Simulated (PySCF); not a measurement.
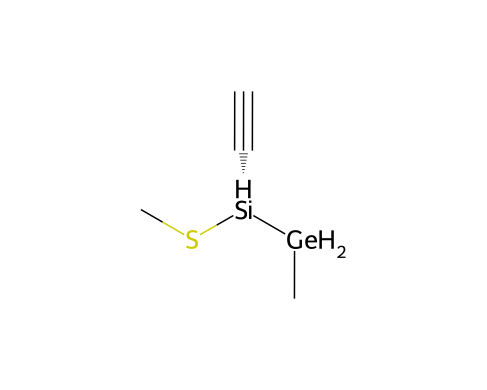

Structural formula above. The computed structure is the end point of a GFN2-xTB optimisation. No frequency run is at hand to confirm it as a minimum.

Describe the 3D structure.

The molecule is C4H10GeSSi. SMILES: `C#C[Si@@H](SC)[GeH2][CH3]`. Among its groups: alkyne, Si–H bond. The point group is C1. Coordination: 2 C linear; 1 Si tetrahedral; 1 S bent; 2 C tetrahedral; 1 Ge tetrahedral.

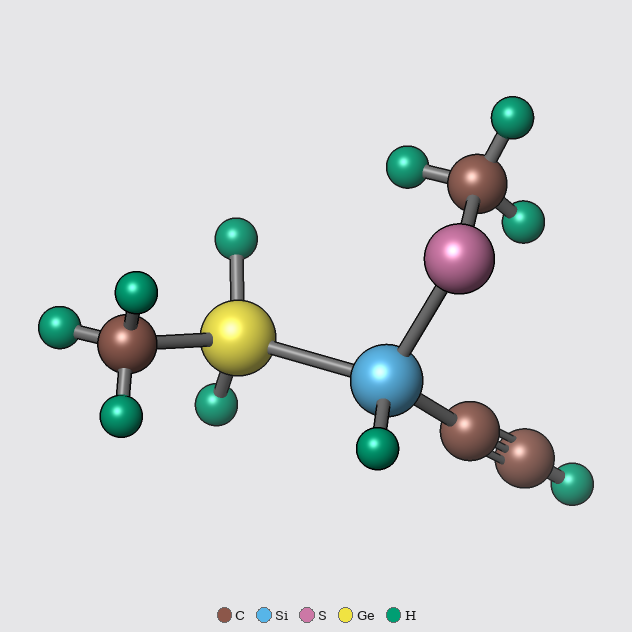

The TDDFT B3LYP/def2-SVPD run behind this (17 atoms in its input) took 1.8 min (wall time) on one thread of Intel Xeon at 2.7 GHz, with a peak memory of 1 GiB. The host was shared with other jobs, which can slow a run.
